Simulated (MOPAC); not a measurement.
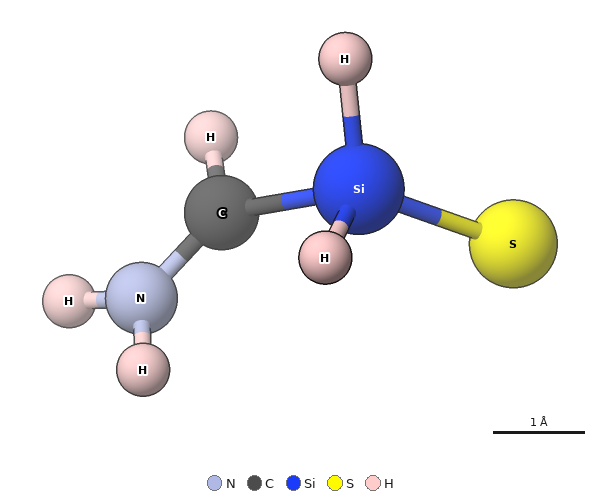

The structure as given in the input (ball-and-stick view, seen at a tilt).

Excited-state calculation of CH5NSSi (part 1 of 2)

- system: CH5NSSi
- method: INDO/S, RHF, COSMO solvent acetonitrile (MOPAC 23.2.5)

The geometry was optimised with PM6-DH+.

The program's output:
```
MOPAC v23.2.5
INDO CALCULATION RESULTS

 *  INDO       - The INDO Hamiltonian to be used
 *  MAXCI =  300 maximum CI states computed
 *  WRTCI =    8 maximum CI states printed
 *  CIS        - C.I. USES 1 ELECTRON EXCITATIONS ONLY
 *  C.I.=10    - 10 M.O.S TO BE USED IN C.I.
 *  EPS=35.7   - USE COSMO IMPLICIT SOLVATION MODEL
 *  N**2=1.806 - USED IN COSMO-CI
 *  1SCF       - DO 1 SCF AND THEN STOP
 *  THREADS=1  - MULTI-THREADING NOT USED
 *  AUX        - OUTPUT AUXILIARY INFORMATION
 *  WARNING: Specified print options may not behave as expected with INDO
INDO CIS MAXCI=300 C.I.=10 WRTCI=8 1SCF EPS=35.7 N**2=1.806 AUX(PRECISION=6) T=10M THREADS=1
 CH5NSSi, INDO

   ATOM   CHEMICAL          X               Y               Z
  NUMBER   SYMBOL      (ANGSTROMS)     (ANGSTROMS)     (ANGSTROMS)

     1       N          0.05365400  *   1.45660500  *   0.26497900  *
     2       C          0.33928900  *   0.36341100  *  -0.37016700  *
     3      Si         -0.09474200  *  -1.45222100  *   0.07102600  *
     4       S         -1.69267600  *  -2.05465700  *  -1.09835900  *
     5       H         -0.49671200  *   1.48225500  *   1.12627200  *
     6       H          0.36231100  *   2.38315000  *  -0.03779800  *
     7       H          0.96149400  *   0.44044800  *  -1.30127400  *
     8       H          1.20876900  *  -2.08877700  *  -0.17732800  *
     9       H         -0.31582800  *  -1.39453700  *   1.52373600  *

          CARTESIAN COORDINATES

    NO.       ATOM           X           Y           Z

     1         N          0.0537      1.4566      0.2650
     2         C          0.3393      0.3634     -0.3702
     3        Si         -0.0947     -1.4522      0.0710
     4         S         -1.6927     -2.0547     -1.0984
     5         H         -0.4967      1.4823      1.1263
     6         H          0.3623      2.3832     -0.0378
     7         H          0.9615      0.4404     -1.3013
     8         H          1.2088     -2.0888     -0.1773
     9         H         -0.3158     -1.3945      1.5237

           Empirical Formula: C H5 N Si S  =     9 atoms

      MOLECULAR POINT GROUP   :   C1

      RHF CALCULATION, NO. OF DOUBLY OCCUPIED LEVELS = 12

 Summary of symmetry occupancy in each shell:

 SHELL
    1   12
    v    9
 TOTAL  21

                     MOLECULAR ORBITALS

    ROOT NO.    1           2           3           4           5           6

           -41.68523   -27.13759   -23.19706   -21.38644   -19.63553   -17.34530

  S  N   1   0.72188    -0.29973     0.06795     0.02073     0.03180     0.03156
 PX  N   1   0.02743     0.07656    -0.21623     0.19707     0.10415     0.25856
 PY  N   1  -0.10034    -0.30212     0.12174     0.55208    -0.28758     0.01416
 PZ  N   1  -0.05822    -0.17104     0.34821    -0.22203    -0.28400    -0.27581

  S  C   2   0.45547     0.53005    -0.18014    -0.05187    -0.10690    -0.16834
 PX  C   2  -0.04926     0.04718    -0.11417     0.20258    -0.14981    -0.03998
 PY  C   2   0.21778    -0.15237    -0.27167    -0.01953     0.38127     0.15767
 PZ  C   2   0.11685    -0.09424     0.10868    -0.34794     0.17587     0.25008

  S Si   3   0.10113     0.39927     0.48146     0.07706    -0.11259     0.35175
 PX Si   3   0.01061     0.04191    -0.09923    -0.04801    -0.30813     0.14050
 PY Si   3   0.08958     0.13546    -0.04198    -0.16210    -0.15361    -0.17534
 PZ Si   3  -0.00092    -0.07316    -0.02444    -0.13446    -0.07712     0.31640

  S  S   4   0.01513     0.18290     0.47020     0.31159     0.58719    -0.27074
 PX  S   4   0.00613     0.06300     0.10357     0.05885     0.03197     0.00852
 PY  S   4   0.00810     0.03982     0.04052     0.00515     0.00059    -0.04501
 PZ  S   4   0.00383     0.03322     0.08170     0.02862     0.04918     0.04905

  S  H   5   0.27541    -0.23462     0.29948    -0.18673    -0.19757    -0.25732

  S  H   6   0.27488    -0.23863    -0.01432     0.42715    -0.08562     0.14404

  S  H   7   0.14848     0.30853    -0.19424     0.24898    -0.20293    -0.25522

  S  H   8   0.01944     0.15320     0.16622     0.07227    -0.18892     0.28345

  S  H   9   0.03429     0.11340     0.20509    -0.05421    -0.07732     0.39240

    ROOT NO.    7           8           9          10          11          12

           -13.98928   -13.26052   -12.91781   -11.34306    -8.15060    -8.13922

  S  N   1   0.04972    -0.02191    -0.00697     0.01104     0.00020     0.01710
 PX  N   1   0.11332     0.34140     0.57288     0.25380    -0.01638     0.04000
 PY  N   1  -0.17573    -0.12091     0.07014    -0.06872     0.00666    -0.03961
 PZ  N   1   0.15831     0.40226     0.19001     0.18795    -0.01057     0.02805

  S  C   2  -0.09202    -0.04647     0.10580    -0.04360     0.02039    -0.08583
 PX  C   2   0.17143     0.45870     0.09288     0.10807    -0.00169     0.01997
 PY  C   2   0.18165     0.18151    -0.33648     0.07511    -0.02662     0.10473
 PZ  C   2   0.06214    -0.06640     0.41998     0.01245     0.02085    -0.05672

  S Si   3  -0.01816    -0.09323    -0.05739     0.19536    -0.00581     0.01375
 PX Si   3   0.40835    -0.08497     0.07632    -0.38302     0.03513     0.00839
 PY Si   3  -0.33939    -0.13433     0.34134    -0.16107    -0.00350    -0.04201
 PZ Si   3  -0.29611     0.36014    -0.13451    -0.27699    -0.03937     0.00741

  S  S   4   0.08222     0.16448     0.11344    -0.36371     0.00344    -0.00365
 PX  S   4   0.04340    -0.17021    -0.08519     0.50086    -0.59592    -0.18566
 PY  S   4  -0.12629    -0.12239     0.04888     0.16224     0.06659     0.93676
 PZ  S   4  -0.11357     0.00451    -0.11362     0.38355     0.77851    -0.21959

  S  H   5   0.06670     0.13344    -0.13874     0.02267    -0.00376     0.01343

  S  H   6  -0.12669    -0.11790     0.15695    -0.03625     0.00398    -0.02738

  S  H   7   0.01621     0.26325    -0.24199     0.03246    -0.01745     0.04000

  S  H   8   0.53731    -0.13032    -0.09880    -0.11953     0.10581     0.09025

  S  H   9  -0.37031     0.32240    -0.17309    -0.12147    -0.13418     0.02870

    ROOT NO.   13          14          15          16          17          18

            -0.18636     0.93842     2.62730     3.94837     4.90844     5.18493

  S  N   1   0.00833     0.09114     0.23388    -0.07379     0.48115    -0.24099
 PX  N   1  -0.42046     0.02527     0.02994    -0.00046    -0.02857     0.03491
 PY  N   1   0.04362    -0.07219    -0.12336    -0.01174     0.12195    -0.10957
 PZ  N   1  -0.27423    -0.02295    -0.06721    -0.00813     0.08805    -0.04859

  S  C   2  -0.02180    -0.31655    -0.49526    -0.00442     0.00509    -0.10475
 PX  C   2   0.71410     0.02925    -0.00099     0.02473    -0.01671    -0.14446
 PY  C   2  -0.07105     0.14727     0.01548     0.02872    -0.28399     0.07140
 PZ  C   2   0.45743    -0.08352    -0.00272    -0.00546    -0.08489     0.11832

  S Si   3   0.02569     0.61453    -0.13481     0.00275    -0.04792    -0.02290
 PX Si   3  -0.01634     0.06143     0.02068    -0.47556     0.16091     0.49601
 PY Si   3   0.00963     0.13749     0.56473     0.25612    -0.15838     0.08526
 PZ Si   3  -0.01213     0.00143    -0.21970     0.51155     0.34946     0.34956

  S  S   4   0.01227    -0.09808     0.04359    -0.00090     0.08145     0.16843
 PX  S   4   0.07203    -0.28802     0.11751     0.04692     0.18511     0.37608
 PY  S   4   0.07564    -0.12335    -0.02308    -0.02620     0.08509     0.14930
 PZ  S   4   0.02723    -0.20079     0.11478    -0.05330     0.11667     0.27460

  S  H   5  -0.00281    -0.02960    -0.13214     0.05178    -0.44949     0.21886

  S  H   6  -0.00569    -0.05165    -0.10722     0.07236    -0.41812     0.25956

  S  H   7   0.01198     0.13963     0.33681     0.02582     0.00317     0.21121

  S  H   8  -0.07978    -0.37768     0.23717     0.47108    -0.09595    -0.20345

  S  H   9  -0.04277    -0.37614     0.25552    -0.45077    -0.18346    -0.17497

    ROOT NO.   19          20          21

             5.99178     7.61840    11.17470

  S  N   1  -0.01884    -0.00627    -0.14174
 PX  N   1  -0.01749    -0.32925    -0.13096
 PY  N   1  -0.03588    -0.33245     0.52747
 PZ  N   1   0.01464     0.44833     0.29872

  S  C   2  -0.11032     0.01932     0.18887
 PX  C   2  -0.31418     0.05847    -0.14852
 PY  C   2  -0.28143     0.06699     0.53965
 PZ  C   2   0.46550    -0.07776     0.32009

  S Si   3  -0.05996     0.00862     0.05028
 PX Si   3  -0.19695     0.00822     0.04574
 PY Si   3  -0.38353     0.01478     0.17494
 PZ Si   3  -0.01357    -0.01390    -0.03616

  S  S   4  -0.06533     0.00070     0.01060
 PX  S   4  -0.14739     0.00126     0.02381
 PY  S   4  -0.03659     0.00145     0.00580
 PZ  S   4  -0.11365     0.00198     0.01791

  S  H   5  -0.06550    -0.52951    -0.20359

  S  H   6   0.10594     0.53077    -0.21338

  S  H   7   0.58776    -0.05350     0.13766

  S  H   8   0.00705    -0.00179     0.01910

  S  H   9  -0.01098     0.01342     0.00533

 Reference determinate nber   1 is ALPHA 1 -  12
 SINGLE excitations FROM orbs   8 to  12 INTO orbs  13 to  17

 CI excitations=   26:        = 26
 The lowest   26 spin-adapted configurations of multiplicity=  1
     sym   eV   cm**-1 -dets- dipole oscilator X FRAG ....Excitations named from first reference determinate
                       tot  #  Debye  strength

   1      0.000      0.  1  1 17.3062 0.000000 0  0 (    )->(       )
   2      4.406  35540.  1  1  1.9248 0.030984 1  1 (  12)->(  13   )
   3      4.466  36024.  1  1  1.8821 0.004526 1  1 (  11)->(  13   )
   4      4.473  36074.  1  1  9.7875 0.001310 1  1 (  11)->(  14   )
   5      4.480  36130.  1  1 10.0122 0.003187 1  1 (  12)->(  14   )
   6      6.840  55172.  1  1  7.1233 0.006468 1  1 (  11)->(  15   )
   7      6.895  55610.  1  1  7.3311 0.070668 1  1 (  12)->(  15   )
   8      7.365  59403.  1  1  4.7565 0.224979 1  1 (  10)->(  13   )
   9      7.560  60979.  1  1 16.4647 0.198230 1  1 (   9)->(  13   )
  10      8.006  64570.  1  1 11.5179 0.010937 1  1 (  12)->(  16   )
  11      8.096  65296.  1  1 11.2866 0.075042 1  1 (  11)->(  16   )
  12      8.236  66431.  1  1 14.8990 0.139377 1  1 (   8)->(  13   )
  13      8.270  66705.  1  1 12.4802 0.174352 1  1 (  10)->(  14   )
  14      9.417  75952.  1  1  2.2775 0.005778 1  1 (  12)->(  17   )
  15      9.461  76311.  1  1  2.0927 0.014957 1  1 (  11)->(  17   )
  16      9.674  78028.  1  1  9.8439 0.096140 1  1 (  10)->(  15   )
  17      9.787  78941.  1  1 23.9017 0.039510 1  1 (   9)->(  14   )
  18     10.079  81295.  1  1 22.2137 0.049464 1  1 (   8)->(  14   )
  19     10.711  86394.  1  1 13.7270 0.116704 1  1 (  10)->(  16   )
  20     10.991  88648.  1  1 21.3659 0.130116 1  1 (   9)->(  15   )
  21     11.222  90509.  1  1 19.6964 0.039525 1  1 (   8)->(  15   )
  22     12.462 100513.  1  1  4.5528 0.056041 1  1 (  10)->(  17   )
  23     12.589 101535.  1  1 24.7569 0.033455 1  1 (   9)->(  16   )
  24     12.698 102419.  1  1 16.1603 0.074250 1  1 (   9)->(  17   )
  25     13.010 104930.  1  1 23.0531 0.144789 1  1 (   8)->(  16   )
  26     13.337 107567.  1  1 14.5853 0.083665 1  1 (   8)->(  17   )

 COSMO corrections to state energies
 State    Diag E (eV)   Uncorr E (eV)   Final E (eV)
     1        0.00000        0.00000        0.00000
     2        3.49051        4.22610        3.52712
     3        3.58637        4.32804        3.62742
     4        4.03778        4.43245        4.06539
     5        4.08321        4.50359        4.12709
     6        6.38377        6.87375        6.38709
     7        6.42449        6.86444        6.47466
     8        6.47302        6.69496        6.57176
     9        7.16859        7.46931        7.24144
    10        7.46135        7.98748        7.46601
    11        7.49888        7.95504        7.52048
    12        8.20140        8.36701        8.23670
    13        8.71767        9.35491        8.80195
    14        8.78449        9.49062        8.83743
    15        8.87374        9.07943        9.06327
    16        9.24018        9.40506        9.36675
    17        9.68700        9.87979        9.83600
    18       10.01398       10.17951       10.06769
    19       10.45056       10.67187       10.45984
    20       10.87219       10.99197       10.95205
    21       11.29041       11.34829       11.30770
    22       11.76727       12.00711       11.90234
    23       12.16374       12.51191       12.20710
    24       12.79652       13.00387       12.96929
    25       12.92716       13.13167       13.03968
    26       13.66939       13.77369       13.71165

 Depression of ground-state after CI=          0. cm**-1 Energy=   804.9604837 eV
 Dipole moment=  9.161879 13.627621  5.463750 tot= 17.306202 Debyes
```

The MOPAC run behind this (9 atoms in its input) took 0.04 s (wall time) on one thread of AMD EPYC 9R45 (Zen 5). The command was `mopac ch5nssi.mop`. The host was shared, so the time is rough.
